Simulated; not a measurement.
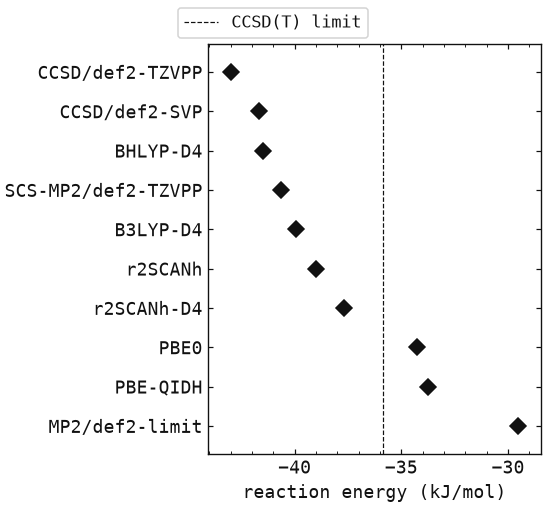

Electronic reaction energy of CH₇ClOSi₂ (C[SiH2][SiH](O)Cl) + HF (F) → CH₇FOSi₂ (C[SiH2][SiH](O)F) + HCl (Cl) (SMILES in brackets) at several levels (functionals in def2-TZVPP unless a basis is named), isolated molecules at PBE0-D4 triple-zeta geometries, minima by their frequencies, no zero-point or thermal terms. The line is frozen-core CCSD(T) at the basis limit (MP2 extrapolated from triple and quadruple zeta, plus CCSD(T) less MP2 in a smaller set). PBE-QIDH holds a correlation term that converges slowly with the basis, so part of the distance to the limit is basis error. No dispersion term is added to r2SCANh, PBE0 and PBE-QIDH. The distance of CCSD/def2-TZVPP, CCSD/def2-SVP and SCS-MP2/def2-TZVPP to the limit includes basis error. The limit lies 4.4 kJ/mol from CCSD(T)/def2-TZVPP, so the line itself is uncertain by a part of that.

### Which level comes closest to the line (CCSD(T) limit), and which misses most?

Closest PBE0 (−34.3 kJ/mol), against −35.9 kJ/mol; farthest CCSD/def2-TZVPP (−43.0 kJ/mol).

### What range do the values span, the line included?

From −43.0 kJ/mol (CCSD/def2-TZVPP) to −29.5 kJ/mol (MP2/def2-limit).

Caveats: one conformer of each flexible molecule.
